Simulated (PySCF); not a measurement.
Saddle-point search of C4H10Sn

- system: C4H10Sn, SMILES C=C(C)[CH2][SnH3]
- method: PBE0-D3(BJ)/def2-SVP saddle search from the GFN2-xTB point and Hessian, gas phase (PySCF 2.14.0)

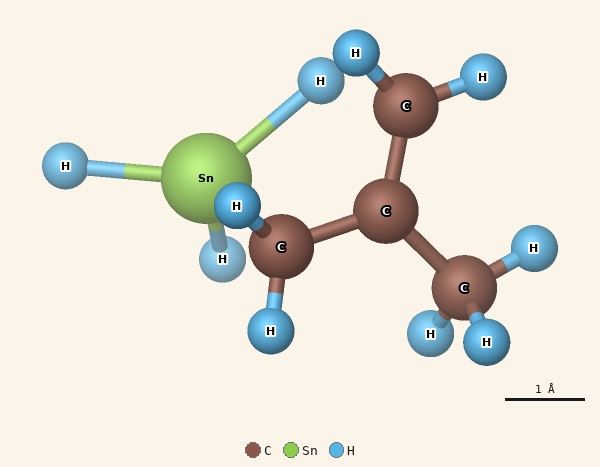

The input geometry (ball-and-stick view, seen at a tilt). Sticks mark near contacts. Bond lengths as drawn: C–C 1.37 to 1.50 Å, C–H 1.08 to 1.09 Å, C–Sn 2.37 Å and H–Sn 1.78 to 1.94 Å.

Input file:
```
{"job": {"xc": "PBE0", "basis": "def2-SVP", "kind": "refine"}, "charge": 0, "multiplicity": 1}
C     -0.660190    -0.276137     1.478201
C     -0.723007     0.285949     0.235110
C     -1.635591    -0.264816    -0.814611
C      0.295707     1.194212    -0.174812
Sn     2.099350    -0.350640    -0.198381
H     -0.156101     0.243342     2.278192
H     -1.383977    -1.013446     1.783980
H     -1.065446    -0.568853    -1.691366
H     -2.341057     0.504319    -1.129025
H     -2.195408    -1.118497    -0.442847
H      0.625404     1.904719     0.573715
H      0.160028     1.662971    -1.140433
H      2.237129    -1.308305    -1.693190
H      0.938735    -1.148478     1.141504
H      3.804423     0.253661    -0.206037
```

The first line tells a small driver script what to run in PySCF; the rest is the geometry in Å.

Hardware: 1 CPU thread, shared host.

Launched with:
```bash
OMP_NUM_THREADS=1 python <driver script> task.json out
```

Log:
```
step      E/eV     max force
  0    -10131.99187   1.3560
  1    -10132.02372   0.9470
  2    -10132.00227   0.5437
  3    -10131.99669   0.2454
  4    -10131.99524   0.2763
  5    -10131.99722   0.2178
  6    -10131.99791   0.2455
  7    -10132.00267   0.1014
  8    -10132.00162   0.1778
  9    -10132.00315   0.0318
 10    -10132.00347   0.0249
 11    -10132.00430   0.0580
 12    -10132.00380   0.0192
 13    -10132.00408   0.0572
 14    -10132.00401   0.0162
 15    -10132.00426   0.0082
```

Trajectory as extended XYZ (Å, eV, eV/Å), 7 of the 16 frames kept, from step=0 to step=15:
```
15
Properties=species:S:1:pos:R:3:forces:R:3 step=0 energy=-10131.99187
C    -0.6602   -0.2761    1.4782   -0.7170   0.4580  -0.2770
C    -0.7230    0.2859    0.2351   -0.6370  -0.7580   0.4390
C    -1.6356   -0.2648   -0.8146    0.2600   0.1040   0.3660
C     0.2957    1.1942   -0.1748    1.1900  -0.2100  -0.2540
Sn    2.0994   -0.3506   -0.1984   -0.1530  -0.1480   0.0790
H    -0.1561    0.2433    2.2782    0.5080   0.0930   0.3870
H    -1.3840   -1.0134    1.7840   -0.3920  -0.4550   0.1560
H    -1.0654   -0.5689   -1.6914    0.1590  -0.1570  -0.4410
H    -2.3411    0.5043   -1.1290   -0.2910   0.2550  -0.1960
H    -2.1954   -1.1185   -0.4428   -0.2560  -0.3260   0.0870
H     0.6254    1.9047    0.5737    0.2120   0.3270   0.3460
H     0.1600    1.6630   -1.1404   -0.0030   0.2530  -0.5130
H     2.2371   -1.3083   -1.6932   -0.2290   0.2430   0.3440
H     0.9387   -1.1485    1.1415    1.0390   0.4520  -0.7450
H     3.8044    0.2537   -0.2060   -0.6910  -0.1310   0.2230
15
Properties=species:S:1:pos:R:3:forces:R:3 step=2 energy=-10132.00227
C    -0.6241   -0.3178    1.4695   -0.2150   0.1720  -0.0500
C    -0.7002    0.2748    0.2240   -0.2760  -0.2690   0.1190
C    -1.6323   -0.2593   -0.8184    0.0770   0.0370   0.0360
C     0.3503    1.1604   -0.1903    0.4060  -0.0180  -0.0900
Sn    2.1100   -0.3769   -0.1445    0.0230  -0.0280  -0.0280
H    -0.1494    0.2131    2.2944    0.1570   0.0420   0.1290
H    -1.3575   -1.0666    1.7615   -0.1540  -0.1610   0.0660
H    -1.0959   -0.4971   -1.7495   -0.0020  -0.0280  -0.0680
H    -2.3871    0.5023   -1.0691   -0.0580   0.0190  -0.0430
H    -2.1557   -1.1571   -0.4715   -0.0800  -0.0810   0.0060
H     0.6923    1.8794    0.5581    0.0820   0.1160   0.1350
H     0.2342    1.6273   -1.1703    0.0010   0.0780  -0.2010
H     2.1595   -1.3210   -1.6366   -0.1020   0.1240   0.1880
H     0.8196   -0.9958    1.1832    0.4380   0.0800  -0.3120
H     3.7363    0.3343   -0.2405   -0.2970  -0.0830   0.1120
15
Properties=species:S:1:pos:R:3:forces:R:3 step=5 energy=-10131.99722
C    -0.5933   -0.3455    1.4627    0.0840   0.0640   0.0880
C    -0.6793    0.2695    0.2131   -0.0570   0.0330  -0.0610
C    -1.6088   -0.2616   -0.8343    0.0440  -0.0140   0.0960
C     0.3757    1.1639   -0.1851   -0.0200  -0.0090   0.0050
Sn    2.1237   -0.3704   -0.1021   -0.0540  -0.1100   0.1800
H    -0.1681    0.2114    2.3076   -0.0550  -0.0040  -0.0350
H    -1.3315   -1.1055    1.7406    0.0240   0.0010   0.0030
H    -1.0955   -0.4191   -1.7922    0.0530  -0.0160  -0.1000
H    -2.4115    0.4674   -1.0221   -0.0850   0.0690  -0.0240
H    -2.0832   -1.2032   -0.5286   -0.0110  -0.0370   0.0270
H     0.7145    1.8868    0.5678   -0.0010   0.0050   0.0140
H     0.2919    1.6140   -1.1815   -0.0300   0.0270  -0.0250
H     2.0069   -1.3394   -1.5472   -0.0060  -0.0180  -0.0890
H     0.7654   -0.9127    1.2189   -0.0650  -0.0900  -0.0140
H     3.6931    0.3444   -0.3177    0.1790   0.1010  -0.0650
15
Properties=species:S:1:pos:R:3:forces:R:3 step=8 energy=-10132.00162
C    -0.5913   -0.3379    1.4667   -0.0600   0.0330   0.0110
C    -0.6912    0.2706    0.2169   -0.0070   0.0000  -0.0140
C    -1.6462   -0.2539   -0.8102    0.0130  -0.0060  -0.0240
C     0.3783    1.1372   -0.2098   -0.0300  -0.0080   0.0040
Sn    2.1212   -0.4058   -0.1226    0.1610   0.0750  -0.0080
H    -0.1194    0.2072    2.2929    0.0060  -0.0260  -0.0220
H    -1.3457   -1.0709    1.7728    0.0200   0.0050  -0.0050
H    -1.1359   -0.4796   -1.7623   -0.0170   0.0110   0.0360
H    -2.4130    0.5074   -1.0363    0.0140  -0.0120  -0.0020
H    -2.1660   -1.1589   -0.4659   -0.0020   0.0060   0.0040
H     0.7342    1.8662    0.5312    0.0070  -0.0190  -0.0090
H     0.2795    1.5827   -1.2078   -0.0050   0.0130  -0.0050
H     2.1659   -1.2876   -1.6335    0.0000   0.0170  -0.0240
H     0.7421   -0.9834    1.1508    0.0120  -0.0050   0.0520
H     3.6876    0.4067   -0.1831   -0.1140  -0.0840   0.0070
15
Properties=species:S:1:pos:R:3:forces:R:3 step=10 energy=-10132.00347
C    -0.5979   -0.3329    1.4692    0.0130   0.0030   0.0030
C    -0.6908    0.2735    0.2178    0.0040  -0.0040  -0.0050
C    -1.6287   -0.2630   -0.8187    0.0040  -0.0020   0.0130
C     0.3737    1.1502   -0.1968    0.0020   0.0030  -0.0030
Sn    2.1222   -0.3951   -0.1183   -0.0190  -0.0140  -0.0080
H    -0.1355    0.2148    2.2981   -0.0040   0.0020   0.0030
H    -1.3442   -1.0756    1.7687   -0.0010  -0.0040   0.0000
H    -1.1055   -0.4848   -1.7627    0.0040  -0.0030  -0.0080
H    -2.4009    0.4883   -1.0553   -0.0060   0.0080  -0.0040
H    -2.1418   -1.1727   -0.4774   -0.0060  -0.0010   0.0030
H     0.7247    1.8716    0.5531    0.0000   0.0010  -0.0010
H     0.2786    1.6046   -1.1914    0.0010  -0.0030   0.0010
H     2.1008   -1.2787   -1.6313    0.0030   0.0090   0.0110
H     0.7478   -0.9653    1.1746   -0.0070  -0.0020  -0.0050
H     3.6975    0.3650   -0.2296    0.0110   0.0080   0.0000
15
Properties=species:S:1:pos:R:3:forces:R:3 step=12 energy=-10132.00380
C    -0.5955   -0.3345    1.4698   -0.0090   0.0030  -0.0030
C    -0.6921    0.2732    0.2193   -0.0010  -0.0020   0.0020
C    -1.6326   -0.2627   -0.8148    0.0080   0.0040   0.0070
C     0.3732    1.1474   -0.1990   -0.0020   0.0010  -0.0020
Sn    2.1205   -0.3973   -0.1236    0.0020   0.0080   0.0110
H    -0.1291    0.2113    2.2977    0.0040  -0.0020   0.0000
H    -1.3431   -1.0752    1.7715    0.0010  -0.0010   0.0000
H    -1.1063   -0.5099   -1.7510    0.0060  -0.0040  -0.0080
H    -2.3885    0.4986   -1.0709   -0.0070   0.0110  -0.0030
H    -2.1648   -1.1568   -0.4631   -0.0100  -0.0110   0.0070
H     0.7264    1.8694    0.5493    0.0020   0.0010   0.0010
H     0.2759    1.6012   -1.1937    0.0000   0.0000   0.0000
H     2.1178   -1.2643   -1.6433    0.0040  -0.0080  -0.0170
H     0.7445   -0.9725    1.1648    0.0010   0.0000   0.0050
H     3.6937    0.3721   -0.2130    0.0010   0.0010   0.0020
15
Properties=species:S:1:pos:R:3:forces:R:3 step=15 energy=-10132.00426
C    -0.5933   -0.3364    1.4698    0.0070  -0.0030   0.0030
C    -0.6946    0.2727    0.2203    0.0000   0.0030  -0.0040
C    -1.6413   -0.2608   -0.8093   -0.0020  -0.0010  -0.0010
C     0.3718    1.1423   -0.2043   -0.0030   0.0000  -0.0010
Sn    2.1216   -0.4011   -0.1308    0.0020  -0.0010   0.0050
H    -0.1195    0.2065    2.2954   -0.0010   0.0000  -0.0010
H    -1.3423   -1.0742    1.7754    0.0010   0.0020   0.0000
H    -1.1145   -0.5332   -1.7391   -0.0010  -0.0020   0.0040
H    -2.3804    0.5116   -1.0822    0.0030  -0.0010  -0.0010
H    -2.1924   -1.1394   -0.4465    0.0000   0.0050   0.0010
H     0.7313    1.8641    0.5413    0.0000   0.0000   0.0000
H     0.2715    1.5955   -1.1989   -0.0010  -0.0010   0.0000
H     2.1534   -1.2509   -1.6613    0.0020   0.0000  -0.0060
H     0.7391   -0.9791    1.1558   -0.0050  -0.0010   0.0010
H     3.6896    0.3825   -0.1854   -0.0030   0.0010   0.0010
```

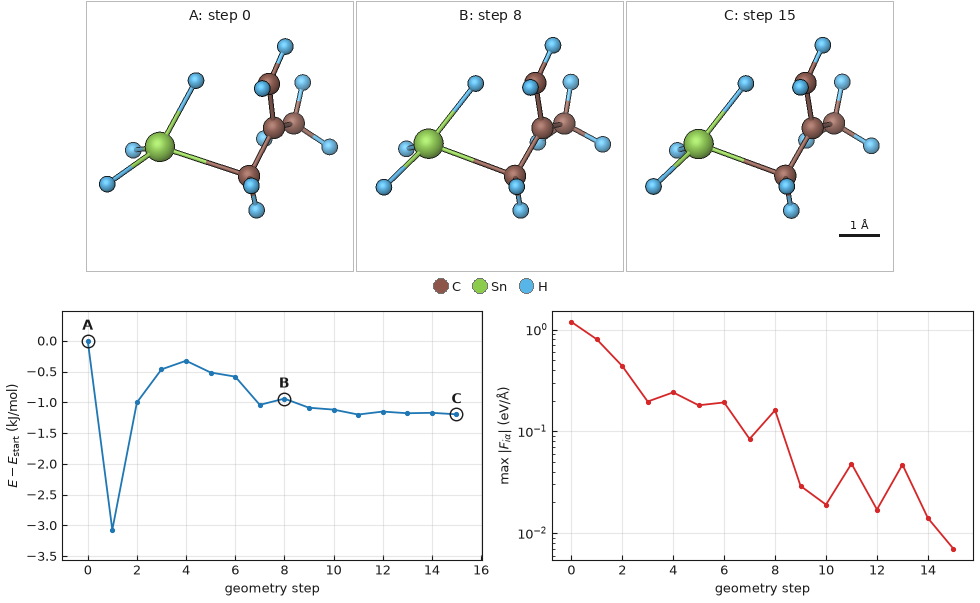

Frames of the saddle-point search (ball-and-stick view, seen at a tilt) above the curves, on which the letters mark them (steps are counted from 0).

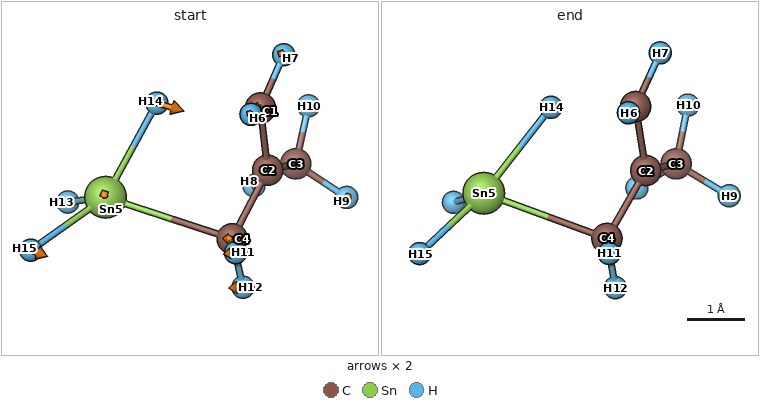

Before (left) and after (right) the saddle-point search, at one scale (ball-and-stick view, seen at a tilt). The orange arrows give the displacements, magnified 2 times. The largest move after the best rigid fit is that of H14, 0.26 Å. By element the largest moves are H 0.26 Å, C 0.10 Å, Sn 0.09 Å. Among the contacts that change: Sn5–H15 1.809 → 1.754 Å, C4–Sn5 2.375 → 2.334 Å, Sn5–H14 1.944 → 1.975 Å, Sn5–H13 1.781 → 1.751 Å. Among the angles that change: C4–Sn5–H15 119.9° → 111.9°, C4–Sn5–H14 78.9° → 71.9°, C4–Sn5–H13 114.6° → 107.9°. Over 15 geometry steps the energy falls by 1.20 kJ/mol. The largest force component goes from 1.2 to 0.007 eV/Å. (Atoms are counted from 1 in the order of the input.)

Summary:

| quantity | value |
| --- | --- |
| outcome | converged |
| total energy | −372.344292 hartree |
| wall time | 4.8 min |
| peak memory | 0.58 GiB |

Hardware used: one thread of Arm Neoverse N1. The machine was shared with other jobs.
